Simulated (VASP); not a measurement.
# States at the surface and inside: Nb(111)

A slab of 11 layers with Nb(111) faces, relaxed. Calculated in VASP with the PBE functional (a plane-wave cutoff of 320 eV and 9 × 9 × 1 k-points). The curves give the density of states an atom of a layer. Energies come in steps of 0.2 eV.

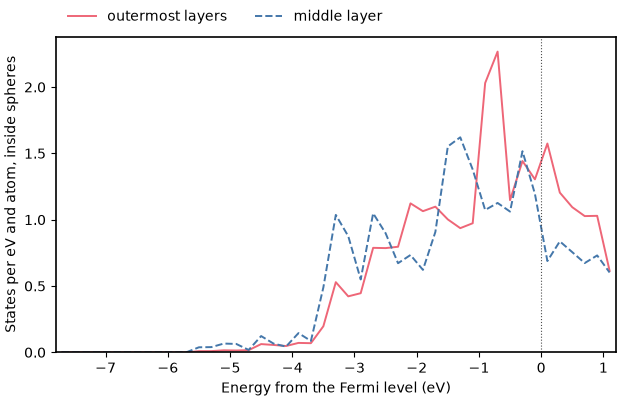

On average between 0 and 1 eV the outermost layers have 1.2 states per eV and atom, the middle layer 0.74. Between −4 and −2 eV the outermost layers have 0.52 states per eV and atom on average, the middle layer 0.65.

Measured cost: 2.9 min on 4 MPI ranks of Intel Xeon Platinum 8488C (Sapphire Rapids), shared host (VASP, SCF, PBE, Nb, 11 atoms, k-mesh 9×9×1, cutoff 320 eV).
